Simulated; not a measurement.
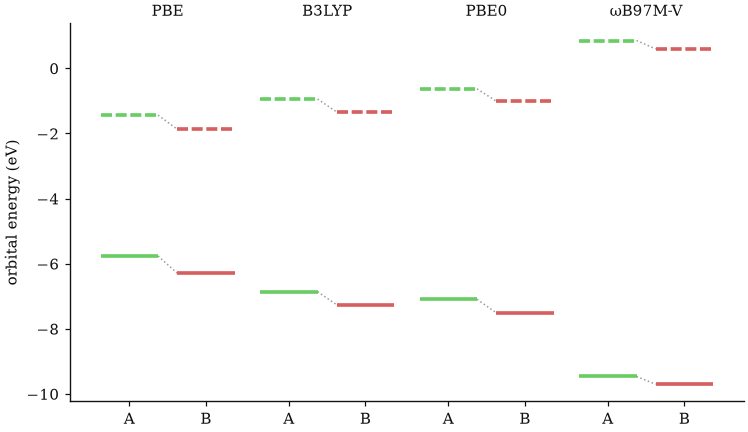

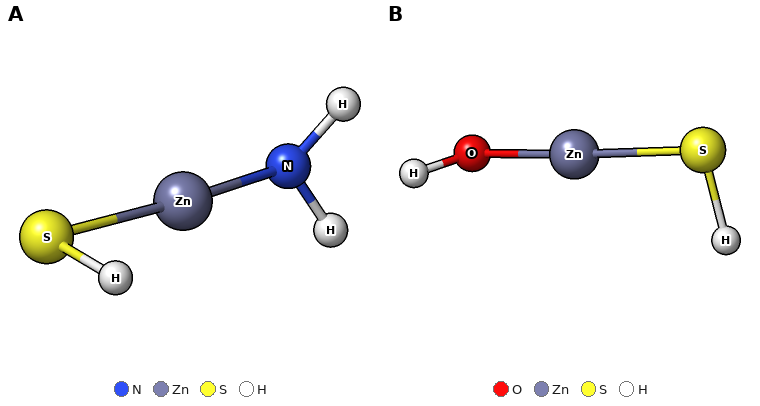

One change: A, ZnNH₃S (SMILES [NH2][Zn][SH]), becomes B, ZnH₂SO (SMILES [OH][Zn][SH]). NH₂ on Zn is replaced by OH. HOMO (solid) and LUMO (dashed) computed in def2-TZVPP at PBE0-D4/def2-TZVP geometries, both minima by their frequencies, gas phase. Empty levels above zero depend strongly on the basis.

What does the change do to HOMO and LUMO?

Answer. PBE: the HOMO falls by 0.53 eV, the LUMO falls by 0.43 eV, and the separation goes from 4.33 to 4.42 eV. B3LYP: the HOMO falls by 0.40 eV, the LUMO falls by 0.40 eV, and the separation goes from 5.92 to 5.92 eV. PBE0: the HOMO falls by 0.41 eV, the LUMO falls by 0.38 eV, and the separation goes from 6.46 to 6.50 eV. ωB97M-V: the HOMO falls by 0.24 eV, the LUMO falls by 0.26 eV, and the separation goes from 10.32 to 10.30 eV.

Do the functionals agree on the effect?

Answer. They agree on the direction for both levels; the HOMO shift lies between −0.53 and −0.24 eV and the LUMO shift between −0.43 and −0.26 eV, while the separations themselves differ by up to 6.0 eV between functionals.
